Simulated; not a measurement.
Input of the run:

```
crystal:
  lattice:
    - [6.3996862536, 2.8e-09, 0.0]
    - [-3.1998431293, 5.5422908705, 0.0]
    - [0.0, 0.0, 5.4312737812]
  atoms:
    - { symbol: V, position: [0.0, 0.0, 0.0] }
    - { symbol: V, position: [0.0, 0.0, 0.5] }
    - { symbol: Se, position: [0.3333333333, 0.6666666667, 0.75], spin: 0.16 }
    - { symbol: Se, position: [0.6666666667, 0.3333333333, 0.25], spin: 0.16 }
    - { symbol: S, position: [0.1693302855, 0.3386605709, 0.25] }
    - { symbol: S, position: [0.8306697145, 0.1693302855, 0.75] }
    - { symbol: S, position: [0.6613394291, 0.8306697145, 0.25] }
    - { symbol: S, position: [0.8306697145, 0.6613394291, 0.75] }
    - { symbol: S, position: [0.1693302855, 0.8306697145, 0.25] }
    - { symbol: S, position: [0.3386605709, 0.1693302855, 0.75] }
basis:
  ecutwfc: 420
kpoints:
  mp_grid: { grid: [6, 6, 8] }
  band_path:
    path:
      - [[0.0, 0.0, 0.0], [0.5, 0.0, 0.0], [0.33333333, 0.33333333, 0.0], [0.0, 0.0, 0.0], [0.0, 0.0, 0.5], [0.5, 0.0, 0.5], [0.33333333, 0.33333333, 0.5], [0.0, 0.0, 0.5]]
      - [[0.5, 0.0, 0.5], [0.5, 0.0, 0.0]]
      - [[0.33333333, 0.33333333, 0.5], [0.33333333, 0.33333333, 0.0]]
    npoints: 14
hamiltonian:
  xc: pbe
scf:
  occupations: { method: gaussian, width: 0.1 }
  n_extra_bands: 25
output:
  forces: true
  stress: true
  eigenvalues: true
  populations: true
  dos: { projected: true, de: 0.02, nscf_kmesh: { grid: [8, 8, 10] } }
  bader: true
  write_density: true
  write_potential: true
  elf: true
  volumetric_format: npy
magnetization:
  spin_polarized: true
checkpoint:
  read: start.run
  write: ck
  compress: false
  write_wavefunctions: false
  write_every: 100000
```

Run as:
```bash
dft run input.yaml --threads 1 --pin off --max-ram 2560MiB --backend cpu --events-out ev --progress --plain --runs-dir out
```

What does the calculation give for the electronic structure? The path is Γ–M–K–Γ–A–L–H–A|L–M|H–K.

A metal: bands cross the Fermi level along this path. Bands cross the Fermi level on Γ–M, M–K, K–Γ, Γ–A, A–L, H–A, L–M and H–K, and not on L–H. At H the nearest levels lie 0.17 eV below and 0.19 eV above the Fermi level.

The structure is an invented one, so it need not be a known or stable phase.

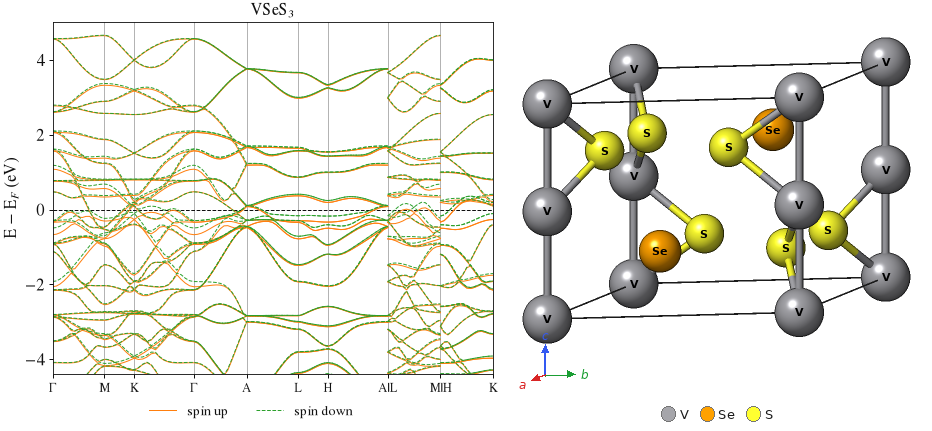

Band structure, beside the structure. Energies are counted from the Fermi level.

Timing: the run behind this (10 atoms in its input, 3 SCF iterations) took 6.1 min of wall time on one thread of Arm Neoverse V1, with a peak memory of 1.6 GiB. The host was shared with other jobs. The program was a development build.
